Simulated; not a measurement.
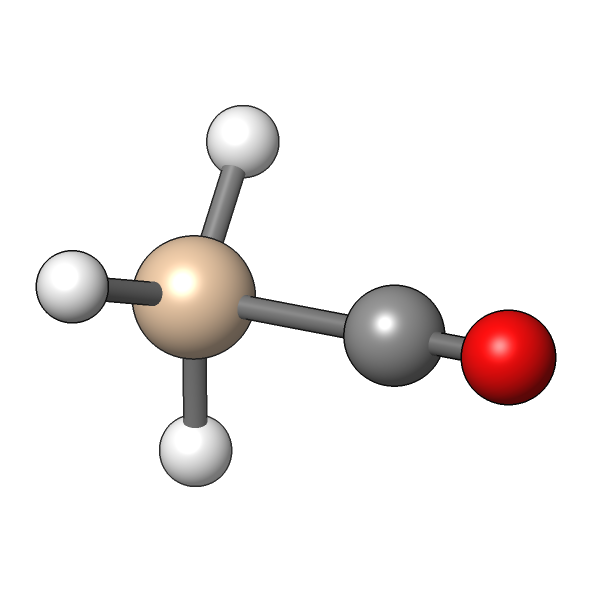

Rendered structure (ball-and-stick style). Colours: oxygen red, carbon grey, silicon light orange, hydrogen white.

The species has charge +1 and is a spin singlet. Computed geometry: PBE-D4/def2-SVP optimisation. No frequency run is at hand to confirm it as a minimum.

### Count the atoms of each element.

CH₃OSi⁺, 6 atoms: 1 carbon, 3 hydrogen, 1 oxygen and 1 silicon.

### Count the bonded pairs by element.

3 Si–H, 1 C–O, 1 C–Si. Sticks follow a distance rule.

### Which point group does it belong to?

C3v.

### How many sets of symmetry-equivalent atoms are there?

4: 1 O, 1 C, 1 Si, 3 H.

Time and hardware: the calculation behind this (6 atoms in its input) took 9 s of wall time on 2 threads of Arm Neoverse V2. The host was shared with other jobs. The program was a development build.
